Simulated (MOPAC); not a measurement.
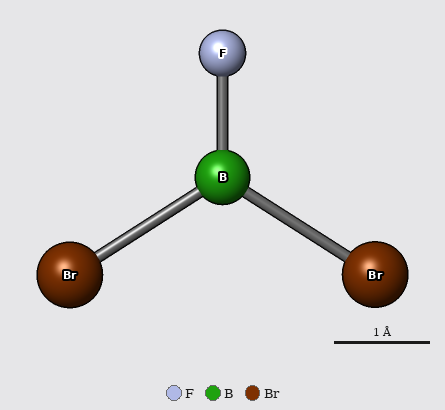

The structure (ball-and-stick view, seen on its broad side).

**BBr2F (charge +1): single-point calculation**

System: BBr2F, charge +1, multiplicity 2.
Method: AM1, unrestricted (MOPAC 23.2.5).

The geometry was optimised with AM1.

## Input file (job.mop)
```
AM1 DISP UHF CHARGE=1 1SCF THREADS=1 AUX(PRECISION=6)
BBr2F, AM1

F      1.389812 1     0.488623 1     0.391363 1
B      0.200498 1     0.065526 1     0.057285 1
Br    -0.507064 1    -1.597300 1     0.671774 1
Br    -0.960936 1     1.063390 1    -1.082281 1
```

Machine: 1 thread of Intel Xeon @ 2.90GHz (Ice Lake), 64 GiB of memory available, shared host.

Launched with:
```bash
mopac job.mop
```

## What the program printed
```
MOPAC v23.2.5
AM1 CALCULATION RESULTS

 *  AM1        - The AM1 Hamiltonian to be used
 *  UHF        - UNRESTRICTED HARTREE-FOCK CALCULATION
 *
 *
 *
 *                 CHARGE ON SYSTEM = +1
 *
 *
 *
 *  1SCF       - DO 1 SCF AND THEN STOP
 *  THREADS=1  - MULTI-THREADING NOT USED
 *  AUX        - OUTPUT AUXILIARY INFORMATION
 *  DISP       - PRINT DISPERSION AND HYDROGEN BOND ENERGIES
AM1 DISP UHF CHARGE=1 1SCF THREADS=1 AUX(PRECISION=6)
 BBr2F, AM1

   ATOM   CHEMICAL          X               Y               Z
  NUMBER   SYMBOL      (ANGSTROMS)     (ANGSTROMS)     (ANGSTROMS)

     1       F          1.38981200  *   0.48862300  *   0.39136300  *
     2       B          0.20049800  *   0.06552600  *   0.05728500  *
     3      Br         -0.50706400  *  -1.59730000  *   0.67177400  *
     4      Br         -0.96093600  *   1.06339000  *  -1.08228100  *

          CARTESIAN COORDINATES

    NO.       ATOM           X           Y           Z

     1         F          1.3898      0.4886      0.3914
     2         B          0.2005      0.0655      0.0573
     3        Br         -0.5071     -1.5973      0.6718
     4        Br         -0.9609      1.0634     -1.0823

           Empirical Formula: F B Br2  =     4 atoms

      MOLECULAR POINT GROUP   :   C2v

          UHF CALCULATION, NO. OF ALPHA ELECTRONS =   12
                           NO. OF BETA  ELECTRONS =   11

 -------------------------------------------------------------------------------
 AM1 DISP UHF CHARGE=1 1SCF THREADS=1 AUX(PRECISION=6)
 BBr2F, AM1

     1SCF WAS SPECIFIED, SO BFGS WAS NOT USED
     SCF FIELD WAS ACHIEVED

                              AM1 CALCULATION

          FINAL HEAT OF FORMATION =        136.36353 KCAL/MOL =     570.54503 KJ/MOL

          TOTAL ENERGY            =     -28912.06390 KCAL/MOL = ELECTRONIC ENERGY + CORE-CORE REPULSION
          ENERGY OF ATOMS         =      29048.42743 KCAL/MOL
                              SUM =        136.36353 KCAL/MOL
          DISPERSION ENERGY       =          0.00000 KCAL/MOL
                              SUM =        136.36353 KCAL/MOL = FINAL HEAT OF FORMATION

          TOTAL ENERGY            =      -1253.74575 EV
          ELECTRONIC ENERGY       =      -2403.52280 EV
          CORE-CORE REPULSION     =       1149.77705 EV
          COSMO AREA              =        114.37 SQUARE ANGSTROMS
          COSMO VOLUME            =        101.59 CUBIC ANGSTROMS

          IONIZATION POTENTIAL    =         17.120053 EV
          ALPHA SOMO LUMO (EV)    =        -18.420 -8.216
          BETA  SOMO LUMO (EV)    =        -17.120-10.523
          NO. OF ALPHA ELECTRONS  =         12
          NO. OF BETA  ELECTRONS  =         11
          MOLECULAR WEIGHT        =        189.6164         POINT GROUP:  C2v

          MOLECULAR DIMENSIONS (Angstroms)

            Atom       Atom       Distance
           Br     4   Br     3     3.21900
            F     1   Br     4     2.33183
            B     2    F     1     0.00003

          SCF CALCULATIONS        =          1

          WALL-CLOCK TIME         =      0.008 SECONDS
          COMPUTATION TIME        =      0.006 SECONDS

   ATOM   CHEMICAL          X               Y               Z
  NUMBER   SYMBOL      (ANGSTROMS)     (ANGSTROMS)     (ANGSTROMS)

     1       F          1.38981200  *   0.48862300  *   0.39136300  *
     2       B          0.20049800  *   0.06552600  *   0.05728500  *
     3      Br         -0.50706400  *  -1.59730000  *   0.67177400  *
     4      Br         -0.96093600  *   1.06339000  *  -1.08228100  *

                             CARTESIAN COORDINATES

   1    F        1.389812000     0.488623000     0.391363000
   2    B        0.200498000     0.065526000     0.057285000
   3   Br       -0.507064000    -1.597300000     0.671774000
   4   Br       -0.960936000     1.063390000    -1.082281000

           Empirical Formula: F B Br2  =     4 atoms

      MOLECULAR POINT GROUP   :   C2v

          ALPHA EIGENVALUES
 -57.46658 -40.89433 -39.97599 -28.70892 -23.80424 -23.38709 -22.87427 -19.32321
 -19.07354 -18.98965 -18.85670 -18.41976  -8.21614  -5.91611  -4.77591  -1.24794

           BETA EIGENVALUES
 -57.38706 -39.87638 -38.70991 -28.40803 -23.67820 -22.84523 -22.69060 -18.93797
 -18.74694 -18.02976 -17.12005 -10.52271  -7.81025  -5.96922  -4.74556  -1.13783

              NET ATOMIC CHARGES AND DIPOLE CONTRIBUTIONS

  ATOM NO.   TYPE          CHARGE      No. of ELECS.   s-Pop       p-Pop
    1          F           0.004599        6.9954     1.87897     5.11643
    2          B           0.203337        2.7967     1.18922     1.60744
    3         Br           0.396016        6.6040     1.97383     4.63015
    4         Br           0.396048        6.6040     1.97383     4.63012
 DIPOLE           X         Y         Z       TOTAL
 POINT-CHG.    -0.318    -0.113    -0.090     0.350
 HYBRID         0.742     0.264     0.208     0.815
 SUM            0.424     0.151     0.119     0.465

          ATOMIC ORBITAL ELECTRON POPULATIONS

     Atom    s        px        py        pz
    1  F   1.87897   1.49887   1.82412   1.79343
    2  B   1.18922   0.61380   0.55430   0.43934
    3 Br   1.97383   1.69931   1.24472   1.68612
    4 Br   1.97383   1.64439   1.35921   1.62652

                    (SZ)    =    0.500000
                    (S**2)  =    0.832436

          ATOMIC ORBITAL SPIN POPULATIONS

    Atom   Total    s     px     py     pz
         Atomic
    1  F  0.0208  0.000  0.006  0.010  0.005
    2  B -0.0473 -0.036 -0.026  0.013  0.001
    3 Br  0.5132 -0.001  0.117  0.178  0.219
    4 Br  0.5133 -0.001 -0.023  0.470  0.067

 *                    *
 * JOB ENDED NORMALLY *
 *                    *

 TOTAL JOB TIME:             0.02 SECONDS

 == MOPAC DONE ==
```

## Summary

```tsv
quantity	value
outcome	converged
total energy	−46.074306 hartree
dispersion energy	0.000000 hartree
heat of formation	136.36 kcal/mol
basis functions	16
⟨S²⟩	0.832
peak memory	0.087 GiB
```

## Notes

⟨S²⟩ is 0.83 against 0.75 for a pure state: the solution is spin-contaminated. MOPAC's energies along a path are heats of formation.
